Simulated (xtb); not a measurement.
Geometry relaxation of C2H7BSn (part 1 of 3)

System: C2H7BSn.
Method: GFN2-xTB (xtb 6.7.1 later snapshot).

The geometry comes from this level: GFN2-xTB.

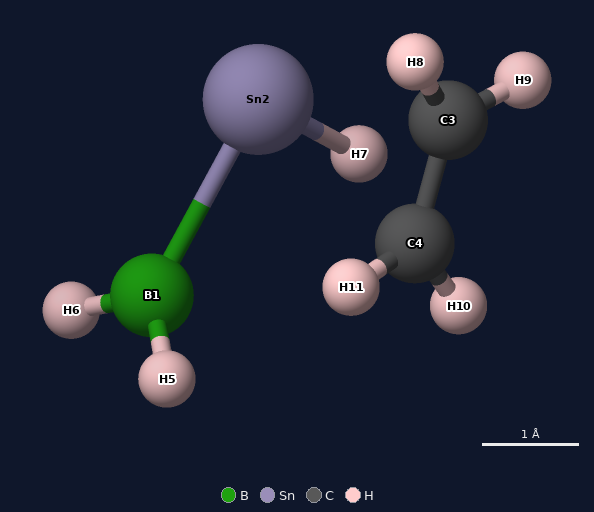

**Figure 1.** The starting structure (ball-and-stick view, seen at a tilt; atoms are numbered from 1 in the order of the input). Sticks mark near contacts. Bond lengths as drawn: B–H 1.17 Å, B–Sn 2.34 Å, C–C 1.34 Å, C–H 1.07 to 1.08 Å and H–Sn 1.78 Å.

Input file (geom.xyz)
```
11

B     -1.407680     1.507730    -0.786590
Sn     0.384640     1.393080     0.707890
C      0.957810    -1.162290     1.037560
C      0.132360    -1.252270    -0.018100
H     -2.062260     0.608000    -1.146050
H     -1.739160     2.564030    -1.165040
H      1.514910     1.477830    -0.659200
H      0.606280    -1.339500     2.040240
H      2.024810    -1.103550     0.910420
H      0.502370    -1.228070    -1.025940
H     -0.914070    -1.465000     0.104820
```

Machine: 1 thread of Arm Neoverse V2, 24 GiB of memory available, shared host.

Launch command:
```bash
xtb geom.xyz --gfn 2 -o vtight | tee run.log
```

What the program printed
```
* xtb version 6.7.1
   ID    Z sym.   atoms
    1    5 B      1
    2   50 Sn     2
    3    6 C      3, 4
    4    1 H      5-11

           -------------------------------------------------
          |                Calculation Setup                |
           -------------------------------------------------

          program call               : xtb geom.xyz --gfn 2 -o vtight
          coordinate file            : geom.xyz
          omp threads                :                     1

molecular fragmentation (1/2 indicates fragments):
11111121112
# atoms in fragment 1/2:     9     2
 fragment masses (1/2) :      158.58        2.02
CMA distance (Bohr)    :   2.387
constraining FC (au)   :  0.0500

           -------------------------------------------------
          |                 G F N 2 - x T B                 |
           -------------------------------------------------

      * Hamiltonian:
        H0-scaling (s, p, d)           1.850000    2.230000    2.230000
        zeta-weighting                 0.500000
      * Dispersion:
        s8                             2.700000
        a1                             0.520000
        a2                             5.000000
        s9                             5.000000
      * Repulsion:
        kExp                           1.500000    1.000000
        rExp                           1.000000
      * Coulomb:
        alpha                          2.000000
        third order                    shell-resolved
        anisotropic                    true
        a3                             3.000000
        a5                             4.000000
        cn-shift                       1.200000
        cn-exp                         4.000000
        max-rad                        5.000000

          ...................................................
          :                      SETUP                      :
          :.................................................:
          :  # basis functions                  29          :
          :  # atomic orbitals                  28          :
          :  # shells                           16          :
          :  # electrons                        22          :
          :  max. iterations                   250          :
          :  Hamiltonian                  GFN2-xTB          :
          :  restarted?                      false          :
          :  GBSA solvation                  false          :
          :  PC potential                    false          :
          :  electronic temp.          300.0000000     K    :
          :  accuracy                    1.0000000          :
          :  -> integral cutoff          0.2500000E+02      :
          :  -> integral neglect         0.1000000E-07      :
          :  -> SCF convergence          0.1000000E-05 Eh   :
          :  -> wf. convergence          0.1000000E-03 e    :
          :  Broyden damping             0.4000000          :
          :  net charge                          0          :
          :  unpaired electrons                  0          :
          ...................................................

 iter      E             dE          RMSdq      gap      omega  full diag
   1    -10.3024797 -0.103025E+02  0.189E+01    2.42       0.0  T
   2     -8.5812194  0.172126E+01  0.213E+01    1.56       1.0  T
   3    -10.8244462 -0.224323E+01  0.155E+01    1.64       1.0  T
   4    -10.7175198  0.106926E+00  0.159E+01    1.57       1.0  T
   5    -10.7528220 -0.353022E-01  0.167E+01    1.62       1.0  T
   6    -11.1948342 -0.442012E+00  0.891E+00    1.51       1.0  T
   7    -11.1945676  0.266586E-03  0.883E+00    1.50       1.0  T
   8    -10.8300135  0.364554E+00  0.984E+00    1.13       1.0  T
   9    -11.2462086 -0.416195E+00  0.120E+00    2.10       1.0  T
  10    -11.2538245 -0.761583E-02  0.805E-01    2.21       1.0  T
  11    -11.2517778  0.204672E-02  0.756E-01    2.14       1.0  T
  12    -11.2555732 -0.379548E-02  0.358E-01    2.26       1.0  T
  13    -11.2559336 -0.360406E-03  0.196E-01    2.32       1.0  T
  14    -11.2559333  0.384134E-06  0.114E-01    2.33       1.0  T
  15    -11.2559368 -0.353841E-05  0.697E-02    2.33       1.0  T
  16    -11.2559383 -0.147490E-05  0.426E-02    2.33       1.0  T
  17    -11.2559407 -0.247317E-05  0.142E-02    2.32       2.1  T
  18    -11.2559410 -0.292368E-06  0.662E-03    2.32       4.6  T
  19    -11.2559411 -0.700927E-07  0.179E-03    2.32      16.8  T
  20    -11.2559411  0.961158E-09  0.720E-04    2.32      41.9  T
  21    -11.2559411 -0.186530E-08  0.317E-04    2.32      95.3  T

   *** convergence criteria satisfied after 21 iterations ***

         #    Occupation            Energy/Eh            Energy/eV
      -------------------------------------------------------------
         1        2.0000           -0.7431457             -20.2220
       ...           ...                  ...                  ...
         5        2.0000           -0.4963870             -13.5074
         6        2.0000           -0.4862615             -13.2318
         7        2.0000           -0.4558833             -12.4052
         8        2.0000           -0.4466837             -12.1549
         9        2.0000           -0.4269291             -11.6173
        10        2.0000           -0.3941218             -10.7246
        11        2.0000           -0.3525279              -9.5928 (HOMO)
        12                         -0.2672306              -7.2717 (LUMO)
        13                         -0.2467044              -6.7132
        14                         -0.2060882              -5.6079
        15                         -0.1447024              -3.9376
        16                         -0.0588699              -1.6019
       ...                                ...                  ...
        28                          0.5202580              14.1569
      -------------------------------------------------------------
                  HL-Gap            0.0852974 Eh            2.3211 eV
             Fermi-level           -0.3098792 Eh           -8.4322 eV

 SCC (total)                   0 d,  0 h,  0 min,  0.005 sec
 SCC setup                      ...        0 min,  0.000 sec (  1.159%)
 Dispersion                     ...        0 min,  0.000 sec (  0.876%)
 classical contributions        ...        0 min,  0.000 sec (  0.128%)
 integral evaluation            ...        0 min,  0.000 sec (  9.897%)
 iterations                     ...        0 min,  0.003 sec ( 68.221%)
 molecular gradient             ...        0 min,  0.001 sec ( 18.458%)
 printout                       ...        0 min,  0.000 sec (  1.045%)

         :::::::::::::::::::::::::::::::::::::::::::::::::::::
         ::                     SUMMARY                     ::
         :::::::::::::::::::::::::::::::::::::::::::::::::::::
         :: total energy             -11.109250483745 Eh    ::
         :: gradient norm              0.000432254635 Eh/a0 ::
         :: HOMO-LUMO gap              2.321059385507 eV    ::
         ::.................................................::
         :: SCC energy               -11.255934602567 Eh    ::
         :: -> isotropic ES            0.017378231144 Eh    ::
         :: -> anisotropic ES          0.006460752885 Eh    ::
         :: -> anisotropic XC          0.004777331824 Eh    ::
         :: -> dispersion             -0.006682942896 Eh    ::
         :: repulsion energy           0.146684118822 Eh    ::
         :: add. restraining           0.000000000000 Eh    ::
         :: total charge               0.000000000000 e     ::
         :::::::::::::::::::::::::::::::::::::::::::::::::::::

      -----------------------------------------------------------
     |                   =====================                   |
     |                        A N C O P T                        |
     |                   =====================                   |
     |               Approximate Normal Coordinate               |
     |                Rational Function Optimizer                |
      -----------------------------------------------------------

          ...................................................
          :                      SETUP                      :
          :.................................................:
          :   optimization level         verytight          :
          :   max. optcycles                   220          :
          :   ANC micro-cycles                  20          :
          :   degrees of freedom                27          :
          :.................................................:
          :   RF solver                   davidson          :
          :   write xtbopt.log                true          :
          :   linear?                        false          :
          :   energy convergence         0.1000000E-06 Eh   :
          :   grad. convergence          0.2000000E-03 Eh/α :
          :   maximum RF displ.          1.0000000          :
          :   Hlow (freq-cutoff)         0.1000000E-01      :
          :   Hmax (freq-cutoff)         5.0000000          :
          :   S6 in model hess.         20.0000000          :
          ...................................................

generating ANC from exact Hessian ...
Using Lindh-Hessian (1995)
 Shifting diagonal of input Hessian by    1.0480176450639584E-002
 Lowest  eigenvalues of input Hessian
    0.010000    0.000000    0.000000    0.000000    0.000000    0.000000
    0.000000    0.010480    0.010740    0.011232    0.011291    0.012030
    0.013267    0.013867    0.015670    0.031273    0.033360    0.054618
 Highest eigenvalues
    0.572307    0.817367    0.822338    1.129038    1.483791    1.873667

........................................................................
.............................. CYCLE    1 ..............................
........................................................................

 iter      E             dE          RMSdq      gap      omega  full diag
   1    -11.2559411 -0.112559E+02  0.832E-05    2.32       0.0  T
   2    -11.2559411  0.760281E-12  0.131E-04    2.32     229.4  T
   3    -11.2559411 -0.140332E-12  0.131E-04    2.32     230.2  T
     SCC iter.                  ...        0 min,  0.001 sec
     gradient                   ...        0 min,  0.001 sec
 * total energy  :   -11.1092505 Eh     change       -0.1610339E-09 Eh
   gradient norm :     0.0004320 Eh/α   predicted     0.0000000E+00 (-100.00%)
   displ. norm   :     0.0217472 α      lambda       -0.2713874E-05
   maximum displ.:     0.0123512 α      in ANC's #6, #1, #3, ...

........................................................................
.............................. CYCLE    2 ..............................
........................................................................

 iter      E             dE          RMSdq      gap      omega  full diag
   1    -11.2559826 -0.112560E+02  0.713E-02    2.33       0.0  T
   2    -11.2559826 -0.388613E-07  0.477E-02    2.33       1.0  T
   3    -11.2559812  0.141438E-05  0.200E-02    2.32       1.5  T
   4    -11.2559827 -0.146461E-05  0.835E-03    2.33       3.6  T
   5    -11.2559827 -0.370558E-07  0.628E-03    2.33       4.8  T
   6    -11.2559827 -0.354340E-07  0.125E-03    2.33      24.0  T
   7    -11.2559827 -0.774856E-09  0.785E-04    2.33      38.4  T
   8    -11.2559827 -0.536422E-09  0.251E-04    2.33     120.2  T
     SCC iter.                  ...        0 min,  0.001 sec
     gradient                   ...        0 min,  0.001 sec
 * total energy  :   -11.1092520 Eh     change       -0.1494032E-05 Eh
   gradient norm :     0.0003470 Eh/α   predicted    -0.1356362E-05 (  -9.21%)
   displ. norm   :     0.0167901 α      lambda       -0.1684424E-05
   maximum displ.:     0.0105179 α      in ANC's #1, #3, #2, ...

........................................................................
.............................. CYCLE    3 ..............................
........................................................................

 iter      E             dE          RMSdq      gap      omega  full diag
   1    -11.2560482 -0.112560E+02  0.792E-02    2.32       0.0  T
   2    -11.2560483 -0.452669E-07  0.484E-02    2.32       1.0  T
   3    -11.2560459  0.233234E-05  0.346E-02    2.33       1.0  T
   4    -11.2560485 -0.257264E-05  0.225E-03    2.32      13.4  T
   5    -11.2560485 -0.792406E-08  0.159E-03    2.32      18.9  T
   6    -11.2560485 -0.458696E-08  0.726E-04    2.32      41.5  T
   7    -11.2560485 -0.304661E-09  0.317E-04    2.32      95.1  T
     SCC iter.                  ...        0 min,  0.001 sec
     gradient                   ...        0 min,  0.001 sec
 * total energy  :   -11.1092490 Eh     change        0.2970484E-05 Eh
   gradient norm :     0.0007944 Eh/α   predicted    -0.8420943E-06 (-128.35%)
   displ. norm   :     0.0151430 α      lambda       -0.5665190E-05
   maximum displ.:     0.0123344 α      in ANC's #2, #5, #3, ...

........................................................................
.............................. CYCLE    4 ..............................
........................................................................
```

Time and hardware: the xtb run behind this (11 atoms in its input) took 0.06 s (wall time) on one thread of Arm Neoverse V2. The machine was shared with other jobs, which can slow a run.
